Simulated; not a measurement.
GePH₄OF₃: several calculations on one system

## 1. Relaxation

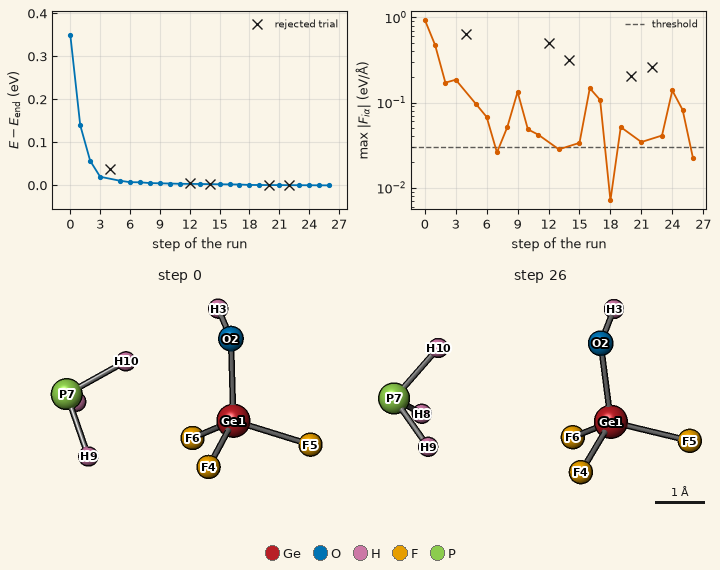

First and last geometry of a relaxation of GePH4OF3, with the history of the run. A ball-and-stick model, seen face on.

The run was meant to prepare an end point of a later path (reaction) calculation, from a guessed geometry; whether the relaxed structure still is that end point isn't judged here.

These are results of RHF/def2-SVP, not measurements.

Input
```yaml
crystal:
  periodic: [false, false, false]
  atoms:
    - { symbol: Ge, position_ang: [-0.070546, 0.148933, 0.105613] }
    - { symbol: O, position_ang: [-0.214389, 0.304622, 1.832067] }
    - { symbol: H, position_ang: [-0.82819, -0.254763, 2.286149] }
    - { symbol: F, position_ang: [1.524374, 0.345966, -0.391861] }
    - { symbol: F, position_ang: [-0.927721, 1.375474, -0.676466] }
    - { symbol: F, position_ang: [-0.744768, -1.285785, -0.478327] }
    - { symbol: P, position_ang: [1.687111, -2.652683, 1.225855] }
    - { symbol: H, position_ang: [0.492767, -3.169837, 0.688976] }
    - { symbol: H, position_ang: [2.152359, -2.0905, 0.027075] }
    - { symbol: H, position_ang: [1.110604, -1.475627, 1.754519] }
basis:
  gaussian: { orbitals: def2-SVP }
hamiltonian:
  xc: hf
relax:
  f_tol: 0.03
  max_steps: 50
output:
  orbitals: {}
```

Run as
```bash
dft run input.yaml --threads 2 --pin off --max-ram 3072MiB --backend cpu --events-out ev --progress --plain --runs-dir out
```

### Read the history and describe the run.

It converged. The atom that moves furthest after the best rigid fit is H10 (1.02 Å). Largest moves by element: H 1.02 Å, P 0.68 Å, F 0.45 Å, Ge 0.38 Å, O 0.22 Å. Near-neighbour distances that change, for instance: Ge1–P7 3.492 → 4.511 Å, Ge1–O2 1.739 → 1.708 Å, P7–H9 1.403 → 1.412 Å. Among the angles between lasting bonds that change: F4–Ge1–F6 112.1° → 108.5°, F4–Ge1–F5 105.0° → 108.2°. Among other motions, groups turn about Ge1–O2 by about 40°. Over 21 accepted moves (26 points after the start) the energy falls by 0.351 eV. Largest force component: 0.94 eV/Å at the start, 0.022 eV/Å at the end. The line search rejected the trial steps at points 4, 12, 14, 20, 22 of the run, counted from 0. The forces were under the threshold at step 7 (counted from 0), but the run went on from there.

Limits of the set-up: the start holds two separate molecules, 2.2 Å apart at their closest, whose relative position is a soft coordinate and is computed without a dispersion correction; Hartree-Fock leaves out electron correlation.

## 2. Relaxation

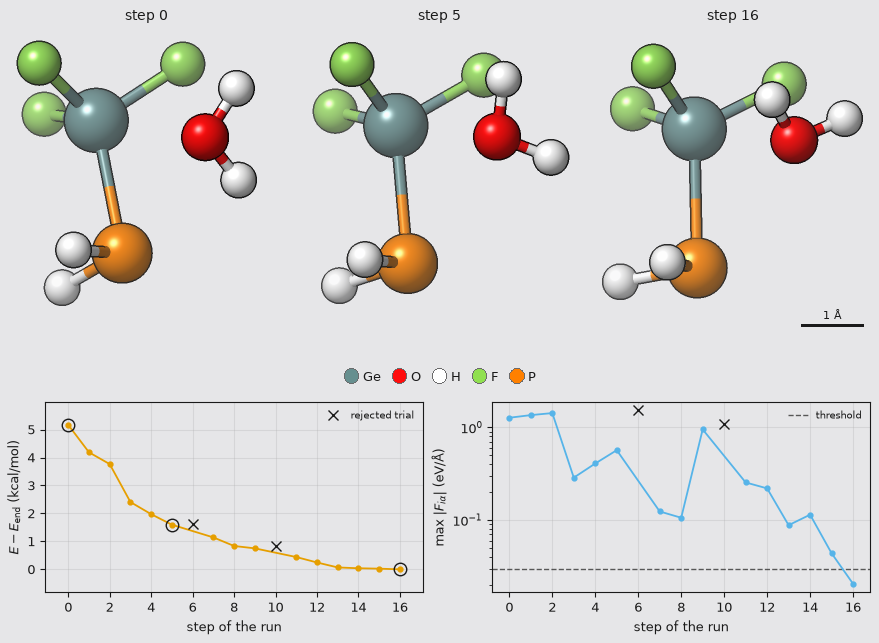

Frames of a relaxation of GePH₄OF₃, marked on the history of the run. The picture is a ball-and-stick view, seen from a free direction.

The run was meant to prepare an end point of a later path (reaction) calculation, from a guessed geometry; whether the relaxed structure still is that end point isn't judged here.

Method: RHF/def2-SVP.

Input file:
```yaml
crystal:
  periodic: [false, false, false]
  atoms:
    - { symbol: Ge, position_ang: [0.412054, -0.431383, -0.400619] }
    - { symbol: O, position_ang: [-0.618009, -0.808412, 2.355297] }
    - { symbol: H, position_ang: [-1.085356, 0.005725, 2.4812] }
    - { symbol: F, position_ang: [1.152323, -0.08176, -1.897161] }
    - { symbol: F, position_ang: [0.148192, 1.115057, 0.269749] }
    - { symbol: F, position_ang: [-1.12579, -1.013546, -0.824134] }
    - { symbol: P, position_ang: [1.719714, -1.775165, 0.891694] }
    - { symbol: H, position_ang: [0.804912, -2.845179, 0.887092] }
    - { symbol: H, position_ang: [2.528433, -2.235863, -0.167176] }
    - { symbol: H, position_ang: [0.245127, -0.683674, 2.777657] }
basis:
  gaussian: { orbitals: def2-SVP }
hamiltonian:
  xc: hf
relax:
  f_tol: 0.03
  max_steps: 50
```

Command:
```bash
dft run input.yaml --threads 2 --pin off --max-ram 3072MiB --backend cpu --events-out ev --progress --plain --runs-dir out
```

### What happens along the run?

Over 14 accepted moves (16 points after the start) the energy falls by 5.17 kcal/mol. Largest force component: 1.3 eV/Å at the start, 0.021 eV/Å at the end. The line search rejected the trial steps at points 6, 10 of the run, counted from 0. The largest move after the best rigid fit is that of H10, 1.07 Å. By element the largest moves are H 1.07 Å, F 0.49 Å, P 0.36 Å, O 0.26 Å, Ge 0.24 Å. Some distances before and after: Ge1–O2 2.966 → 2.649 Å, O2–H10 0.969 → 0.948 Å, Ge1–P7 2.277 → 2.290 Å, Ge1–F6 1.698 → 1.709 Å. Among the angles between lasting bonds that change: F5–Ge1–P7 113.6° → 116.8°, F4–Ge1–P7 111.7° → 109.0°, F4–Ge1–F6 104.2° → 102.0°. From step 0 to 5: H10 moves most (0.50 Å), energy −3.57 kcal/mol. From step 5 to 16: H10 moves most (0.66 Å), energy −1.60 kcal/mol.

Limits of the set-up: the start holds two separate molecules, 2.6 Å apart at their closest, whose relative position is a soft coordinate and is computed without a dispersion correction; Hartree-Fock leaves out electron correlation.

## 3. Path

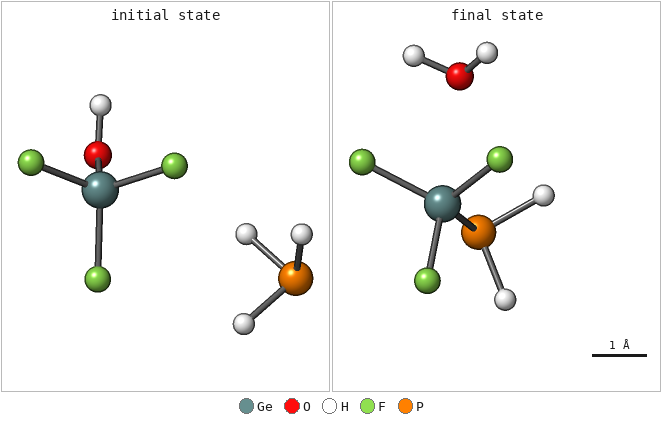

The two relaxed end points of a path for GePH₄OF₃, made up at the start of GeHOF₃ and PH₃. Style: ball-and-stick. Shown from a free direction.

Computed with an electronic-structure code, RHF/def2-SVP.

Set-up: 5 movable images; climbing image; force threshold 0.03 eV/Å; iteration limit 60.

Start:
```xyz
10

Ge   -0.3303    0.4020   -0.0029
O    -0.2923    0.4760    1.7027
H    -1.1044    0.4308    2.1875
F     1.2425    0.4457   -0.5962
F    -1.1850    1.6891   -0.6826
F    -1.0763   -1.0046   -0.5657
P     2.0191   -3.2416    1.2446
H     0.8047   -3.3705    0.5340
H     2.5788   -2.2795    0.3752
H     1.5248   -2.3016    2.1770
```

End:
```xyz
10

Ge    0.5375   -0.3947   -0.1734
O    -0.3930   -0.6920    2.2885
H    -1.3227   -0.7879    2.1301
F     0.9936   -0.0430   -1.7850
F     0.6076    1.1560    0.5396
F    -1.1225   -0.7651   -0.3455
P     1.9528   -1.9840    0.6727
H     0.9249   -2.9002    0.9619
H     2.2843   -2.5070   -0.5956
H    -0.2809    0.1637    2.6803
```

What barrier does the band find between them, and by what path?

Answer. Forward barrier 258.7 kJ/mol, backward barrier 273.7 kJ/mol, with image 2 at the top; the reaction energy is −15.0 kJ/mol. Breaking: Ge1–O2 (1.71 → 1.83 at the top → 2.65 Å), P7–H10 (1.41 → 1.70 at the top → 3.69 Å). Forming: Ge1–P7 (4.51 → 2.75 at the top → 2.29 Å), O2–H10 (3.35 → 1.21 at the top → 0.95 Å). The band converged in 31 iterations, with a climbing image at the top.

Energies of the converged images:

| image | path (Å) | E (kJ/mol) |
| --- | --- | --- |
| 0 | 0.00 | 0.0 |
| 1 | 1.29 | 12.9 |
| 2 | 2.59 | 258.7 |
| 3 | 3.79 | 67.5 |
| 4 | 5.00 | 8.8 |
| 5 | 6.20 | -6.9 |
| 6 | 7.40 | -15.0 |

The geometry at the top of the path:

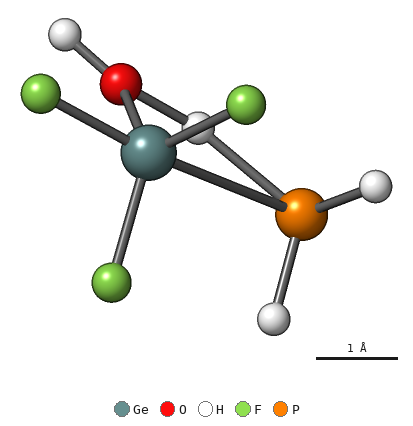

Limits of the set-up: the start holds two separate molecules, 3.2 Å apart at their closest, whose relative position is a soft coordinate and is computed without a dispersion correction; Hartree-Fock leaves out electron correlation.

Run times: 4 timed runs behind this needed 27 s to 3.8 min of wall time each, on 2 threads of Intel Xeon 6975P-C (Granite Rapids). The hosts were shared with other jobs. The program was a development build.
